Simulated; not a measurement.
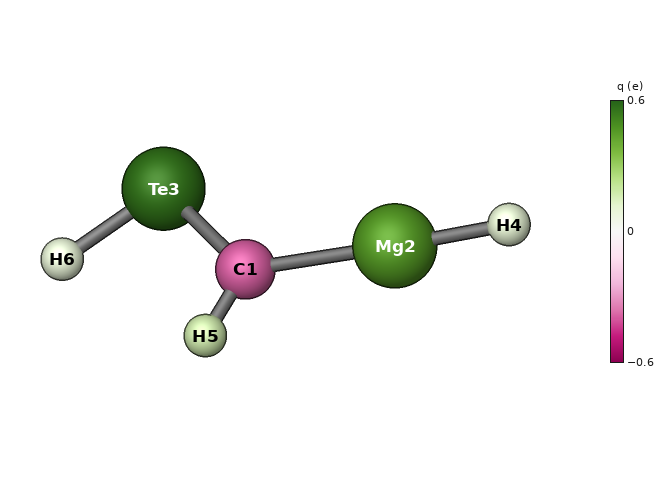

Atoms are coloured by their Mulliken charges. Charge +1, singlet. Computed geometry: PBE-D4/def2-SVP optimisation. No frequency run is at hand to confirm it as a minimum. Properties computed with RKS PBE-D4/def2-SVP, core potentials on Te.

List the Mulliken charges.

| atom | value (e) |
| --- | --- |
| C1 | −0.39 |
| Mg2 | 0.46 |
| Te3 | 0.56 |
| H4 | 0.10 |
| H5 | 0.17 |
| H6 | 0.09 |

Mulliken values depend strongly on the basis set and can even reverse the polarity of a bond.

The run behind this (6 atoms in its input) took 31 s of wall time on 2 threads of Arm Neoverse V1. The host was shared with other jobs. The program was a development build.
